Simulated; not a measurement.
# Pt: single-point calculation

Pt (I4/mmm, 1 atom in the cell), computed with DFT, PBE, dispersion d3bj, plane waves, norm-conserving potentials, no spin polarisation.

The structure was made by a generator, so it may or may not be a known phase. Figures and captions count atoms from 1; the log counts them from 0 in places.

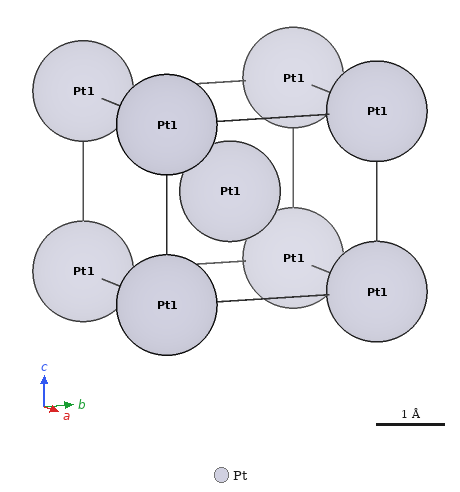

The structure as given in the input (spheres-only view of the cell 2 times as large as that of the calculation, set on its symmetry axes, seen slightly off an axis; atoms are numbered from 1 in the order of the input). An atom can appear more than once, as a periodic image.

**Input file**
```yaml
crystal:
  lattice:
    - [-1.6803780744, 1.6803780744, 1.3585189003]
    - [1.6803780744, -1.6803780744, 1.3585189003]
    - [1.6803780744, 1.6803780744, -1.3585189003]
  atoms:
    - { symbol: Pt, position: [0.0, 0.0, 0.0] }
kpoints:
  mp_grid: { grid: [26, 26, 26] }
hamiltonian:
  xc: pbe
  pseudopotentials: { kind: nc }
  dispersion: d3bj
scf:
  occupations: { method: gaussian, width: 0.1 }
  n_extra_bands: 1
output:
  forces: true
  eigenvalues: true
  stress: true
```

Command:
```bash
dft run input.yaml --threads 1 --pin off --max-ram 2560MiB --backend cpu --events-out ev --progress --plain --runs-dir out
```

**The program's output**
```
scf.n_extra_bands = 1 over 9 filled bands (N_el = 18.0): the run solves 10 bands
Engine: dft, aarch64-unknown-linux-gnu
Pseudopotentials: kind: nc
Pseudopotential: Pt, nc, valence charge 18, recommended cutoff 1142.878222 eV (normal), Pt.nc.paw
Functional definition: PBE
  parameter kappa = 0.804
  parameter beta = 0.06672455060314922
  exchange = pbe_x(kappa = kappa, mu = beta*pi^2/3)
  correlation = pbe_c(beta = beta)
Crystal: 1 atoms, lattice volume = 15.344 Å³
Basis set: ecut = 1142.878222 eV, 1319 PW (Γ), exchange–correlation on 64×64×64 points (8 copies of the dense FFT grid, shifted against one another)
Bands: 10, of which v1, the nominal top of the filled ones, is band 9 counted from 1 (8 counted from 0)
Symmetry: 16 space group operations
Space group: I4/mmm (ITA 139), of the structure as read, at distance tolerance 2.5e-5 Å
k-points: 1330 of 17576
Non-local potential: Pt, projectors of the file, l = 0: 2, l = 1: 2, l = 2: 2, l = 3: 2
Initial density: superposition of atomic densities (chi_scale 0.1, normalization cell)
Initial wavefunctions: pseudopotential atomic-orbital guess
Functional: x = pbe(κ = 0.804, μ = 0.2195149727645171), c = pbe(β = 0.06672455060314922)
SCF iter   1: F=—  HF=-3551.589435 eV  |F-HF|=—  |Δ(HF+E_count)|=         —  Δρ=9.71e-2  dr2=1.15e0  ethr=3.10e-3  ⟨swp⟩=4.0  Hψ=74680  notcnv=0
preconditioner: auto → none  [metal: Δε(μ)=0.001 eV  Ē_g=5.917 eV  σ=0.100 eV  W_gap=0.01  n_scr=4 (ndim 8)  ℏωp=30.0 eV  f_vac=0.000  D(μ)=1.05/eV (n_scr^D=12)  sad-step TF]
SCF iter   2: F=—  HF=-3551.291868 eV  |F-HF|=—  |Δ(HF+E_count)|=   2.98e-1  Δρ=4.44e-2  dr2=2.20e-1  ethr=3.10e-3  ⟨swp⟩=2.4  Hψ=29551  notcnv=0
SCF iter   3: F=—  HF=-3551.231403 eV  |F-HF|=—  |Δ(HF+E_count)|=   6.05e-2  Δρ=5.31e-3  dr2=2.56e-3  ethr=1.22e-3  ⟨swp⟩=2.0  Hψ=20785  notcnv=0
SCF iter   4: F=—  HF=-3551.231639 eV  |F-HF|=—  |Δ(HF+E_count)|=   2.37e-4  Δρ=1.21e-3  dr2=7.75e-5  ethr=1.42e-5  ⟨swp⟩=2.3  Hψ=28721  notcnv=0
SCF iter   5: F=—  HF=-3551.231634 eV  |F-HF|=—  |Δ(HF+E_count)|=   5.03e-6  Δρ=8.24e-5  dr2=5.07e-7  ethr=4.31e-7  ⟨swp⟩=2.1  Hψ=23548  notcnv=0
SCF iter   6: F=-3551.231634 eV  HF=-3551.231634 eV  |F-HF|=8.02e-9  |Δ(HF+E_count)|=   1.22e-7  Δρ=1.66e-5  dr2=1.72e-8  ethr=5.56e-10  ⟨swp⟩=6.1  Hψ=77426  notcnv=0
SCF 1 converged in 6 iterations: F = -3551.231634 eV  dr2 = 1.72e-8
SCF converged after 6 iterations
Free energy (F): -3551.231634 eV
Harris-Foulkes:  -3551.231634 eV  (|F-HF|=8.02e-9)
Internal energy: -3551.226109 eV  (E = F + TS)
E sigma→0 (E₀):  -3551.228872 eV
Entropy (-TS):   -0.005525 eV (-5.525 meV/atom)
Fermi energy:    23.045461 eV
--- Per-component energies (eV) ---
  E_band       = -133.404736
  E_kinetic    = 1013.221558
  E_local      = -1958.303449  (includes V_loc(G=0)·N_el)
  E_nonlocal   = 219.862259
  E_hartree    = 527.820312
  E_xc         = -646.808797
  E_vxc        = -463.830157  (∫ρ·V_xc dr)
  E_ewald      = -2706.252302
  E_disp       = -0.765690  (pairwise vdW)
  E_smearing   = -0.005525  (= −TS)
  E_closure    = 0.000000  (closes the sum)
  Σ components = -3551.231634   (vs F -3551.231634, Δ=0.00e0)
--- Forces (eV/Å), atoms counted from 1 ---
  atom   1  Pt    -0.00000000     0.00000000    -0.00000000
  max |Σ_I F_I| component: 4.44e-31 eV/Å
--- Stress (GPa, compression-positive) ---
       -0.183300       0.000000       0.000000
        0.000000      -0.183300       0.000000
        0.000000      -0.000000      -0.329890
  P = ⅓ Tr σ = -0.2322 GPa (-2.322 kbar)
--- Band table (eV; the first three rows and the last of 1330) ---
  k-point 0: bands = ["-75.4320", "-29.4282", "-29.3315", "-29.3315", "13.0348", "18.1227", "19.8690", "20.2057", "20.2057", "22.6465"]
  k-point 1: bands = ["-75.4316", "-29.4297", "-29.3381", "-29.3311", "13.0878", "18.1371", "19.8469", "20.1925", "20.2455", "22.6265"]
  k-point 2: bands = ["-75.4304", "-29.4338", "-29.3573", "-29.3298", "13.2442", "18.1799", "19.7855", "20.1537", "20.3636", "22.5682"]
  k-point 1329: bands = ["-75.3786", "-29.6954", "-29.6954", "-29.6277", "16.1788", "16.4678", "23.2653", "23.2653", "23.7989", "28.5641"]
```

**Results in brief**

- outcome: converged
- space group (tolerance 0.01 Å): I4/mmm (139)
- electrons treated: 18
- free energy: −3551.2316 eV
- Fermi energy: 23.045 eV
- gap on the k-point mesh: none (metallic)
- pressure: −0.23 GPa
- largest force (length of the vector): under 0.001 eV/Å
- hardware: 1 thread of Arm Neoverse N1, 54 GiB of memory available, shared host
- wall time: 1.7 min
- peak memory: 0.82 GiB

**Notes**

Settings chosen away from the usual ones: hamiltonian.pseudopotentials set to {"kind": "nc"}; hamiltonian.dispersion set to d3bj; scf.n_extra_bands set to 1; basis.ecutwfc removed. Spin–orbit coupling is left out, which matters for Pt.
